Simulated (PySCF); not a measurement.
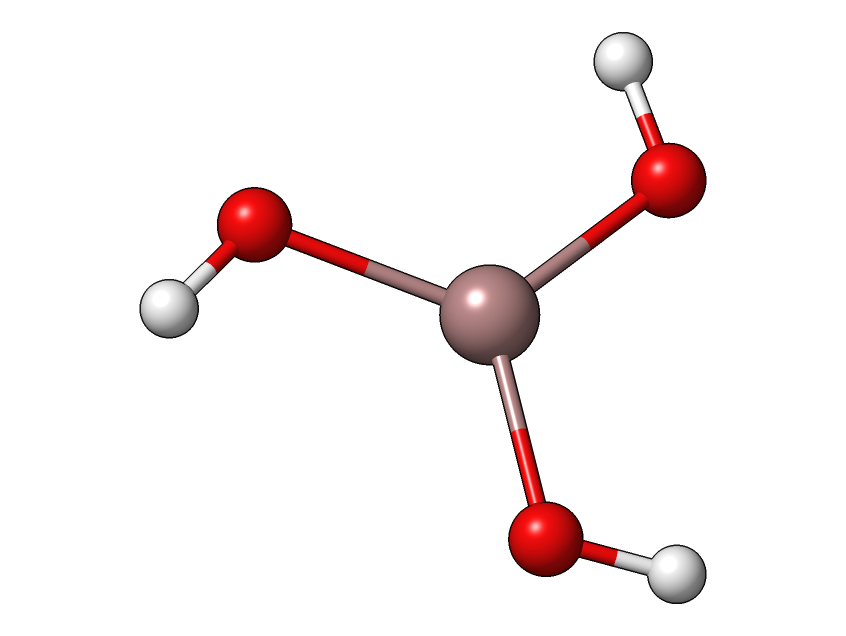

Colours: gallium pink, oxygen red, hydrogen white.

Computed geometry: PBE0/def2-TZVP optimisation.

Give the formula.

Answer. GaH3O3, 7 atoms: 1 gallium, 3 hydrogen and 3 oxygen.

Count the bonded pairs by element.

Answer. 3 Ga–O, 3 O–H. Sticks follow a distance rule.

What is the point group of this geometry?

Answer. C3h.

How many sets of symmetry-equivalent atoms are there?

Answer. 3: 1 Ga, 3 O, 3 H.

The parts below concern this one geometry. Atoms keep their numbers from picture to picture.

**Charges**

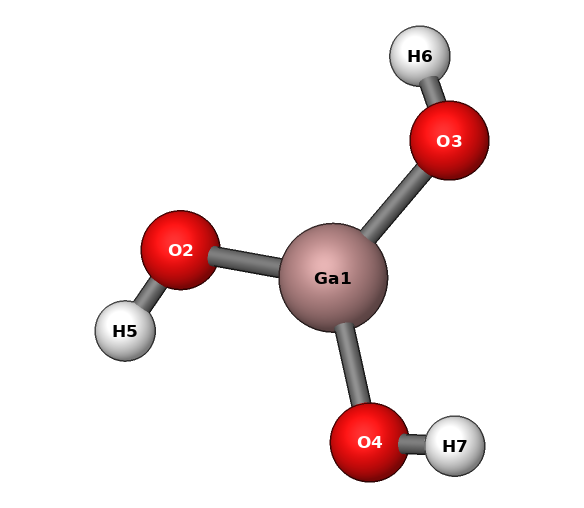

The questions are on Mulliken charges. Level of theory: RKS-based PBE0, Ga def2-TZVP, O def2-TZVP, H def2-TZVP; non-relativistic; density fitting (PySCF 2.14.0).

Give the Mulliken charges atom by atom.

```json
{"atom": "Ga1", "value (e)": "0.69"}
{"atom": "O2", "value (e)": "−0.55"}
{"atom": "O3", "value (e)": "−0.55"}
{"atom": "O4", "value (e)": "−0.55"}
{"atom": "H5", "value (e)": "0.32"}
{"atom": "H6", "value (e)": "0.32"}
{"atom": "H7", "value (e)": "0.32"}
```

**Electronic properties**

Level of theory: RKS-based PBE0, Ga def2-TZVP, O def2-TZVP, H def2-TZVP; non-relativistic; density fitting (PySCF 2.14.0).

Computed properties:

- HOMO energy (Kohn–Sham orbital): −8.95 eV
- LUMO energy (Kohn–Sham orbital): −0.89 eV
- HOMO–LUMO gap: 8.06 eV
- mean static polarisability: 34.5 bohr³
- ideal-gas entropy at 298 K (rigid rotor, harmonic): 316.4 J/(mol K)
- harmonic zero-point energy: 107.4 kJ/mol

**Vibrations**

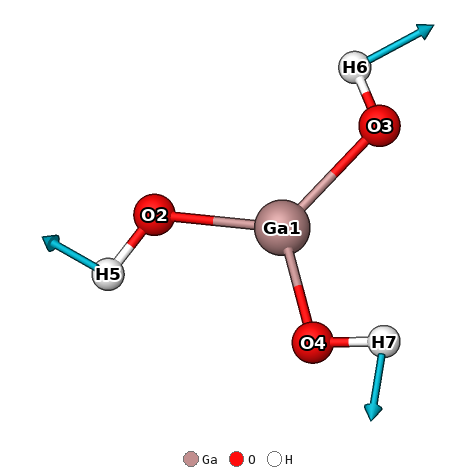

The arrows show one normal mode. Harmonic vibrations computed with RKS-based PBE0, Ga def2-TZVP, O def2-TZVP, H def2-TZVP; non-relativistic; density fitting (PySCF 2.14.0) at a stationary point of the same level.

Describe the motion.

Answer. Mostly Ga–O–H bending.

Estimate its harmonic wavenumber.

Answer. 836 cm⁻¹, symmetry a' in C3h, infrared intensity 0.0 km/mol; it is mode 10 of 15 counted from the lowest.

Mulliken values depend strongly on the basis set and can even reverse the polarity of a bond.

Run time: the PySCF run behind this (7 atoms in its input) needed 95 s of wall time on 4 threads of Intel Xeon Platinum 8259CL (Skylake/Cascade Lake). The host was shared, so the time is rough.
